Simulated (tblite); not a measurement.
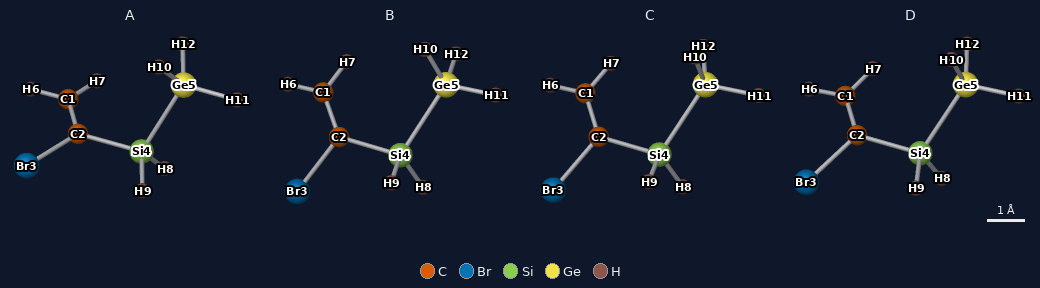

4 geometries from one relaxation of C2H7BrGeSi, in shuffled order. Style: ball-and-stick. Shown from a free direction.

Computed with GFN2-xTB geometry optimisation, gas phase in tblite 0.8.0. 

### Order the frames from highest to lowest energy.

A, D, C, B. They are steps 0, 71, 85, 147, at +0.278 eV, +0.050 eV, +0.015 eV relative to the last. The largest move after the best rigid fit is that of Br3, 1.69 Å. By element the largest moves are Br 1.69 Å, H 1.37 Å, C 0.52 Å, Ge 0.28 Å, Si 0.21 Å. Near-neighbour distances that change, for instance: Ge5–H10 1.547 → 1.500 Å, C2–Si4 1.848 → 1.893 Å, Si4–Ge5 2.312 → 2.334 Å, Si4–H9 1.484 → 1.466 Å. Bond angles that change, for instance: Si4–Ge5–H12 108.7° → 115.8°, H10–Ge5–H11 110.1° → 103.5°, C1–C2–Si4 120.5° → 127.0°. Among other motions, groups turn about C2–Si4 by about 60°. The energy falls by 0.278 eV in 147 geometry steps. The run took 1.5 s on 1 thread of Arm Neoverse N1, with other jobs on the host.
